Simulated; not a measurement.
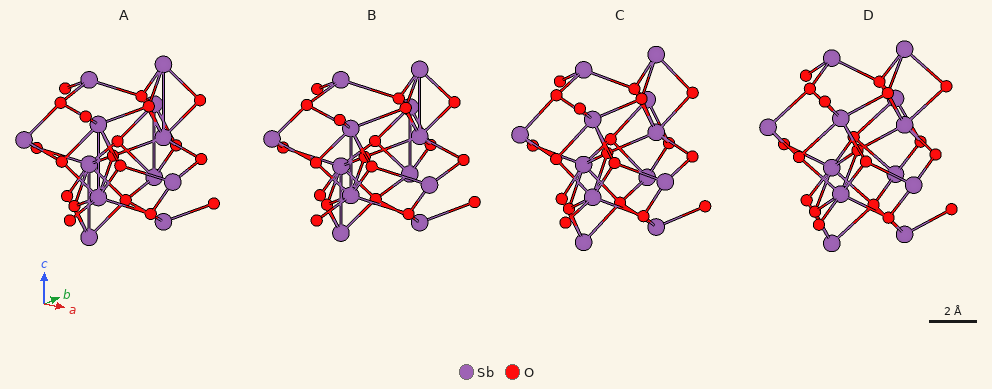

4 geometries from one relaxation of a crystal of Sb$_{2}$O$_{3}$ (built on the corundum_167 type) (coarse preliminary run), in shuffled order. The picture is a ball-and-stick view of the atoms within 5.0 Å of the atom that moves most (axes of the conventional cell (3 times the calculation's cell)), seen slightly off an axis. Lengths and directions refer to the drawn axes.

Case: corundum type (R-3c, No. 167).

Theory: DFT PBE, scalar-relativistic, plane waves, PAW. Set-up: plane-wave cutoff 420 eV; k-point mesh 6 × 6 × 6; occupations gaussian; smearing width 0.1 eV; no spin polarisation; cell and atoms relaxed; force threshold 0.04 eV/Å; at most 70 steps.

Put them in the order of the run, from the start to the converged end.

D, C, A, B. They are steps 0, 5, 7, 16, at +213 meV per atom, +169 meV per atom, +95.5 meV per atom relative to the last. After 12 accepted moves (16 points after the start) the energy has fallen by 213 meV per atom. Largest force component: 0.34 eV/Å at the start, 0.0087 eV/Å at the end. The pressure goes from −5.02 to 0.15 GPa. The line search rejected the trial steps at points 1, 11 of the run. The SCF was repeated twice at an unchanged geometry on a basis and grid sized afresh for the cell, which shifted the energy by 8.5 meV per atom at most. The largest moves relative to the cell, 0.45 Å, are those of O atoms. Largest moves by element: O 0.45 Å, Sb 0.09 Å. The drawn cell changes as follows: a = b 5.969 → 6.455 Å (+8.1 %), c 16.298 → 13.481 Å (−17.3 %); the volume changes by −3.3 %. Some distances before and after: Sb–Sb 3.331 → 2.943 Å, O–Sb 2.473 → 2.117 Å, O–Sb 2.326 → 2.642 Å. Bond angles that change, for instance: Sb–O–Sb 84.7° → 88.1°, O–Sb–O 79.6° → 77.0°. The space group stays R-3c (No. 167). The run took 4.7 min on 1 thread of Intel(R) Xeon(R) Platinum 8488C (Sapphire Rapids) (shared host), peak memory 0.61 GiB.
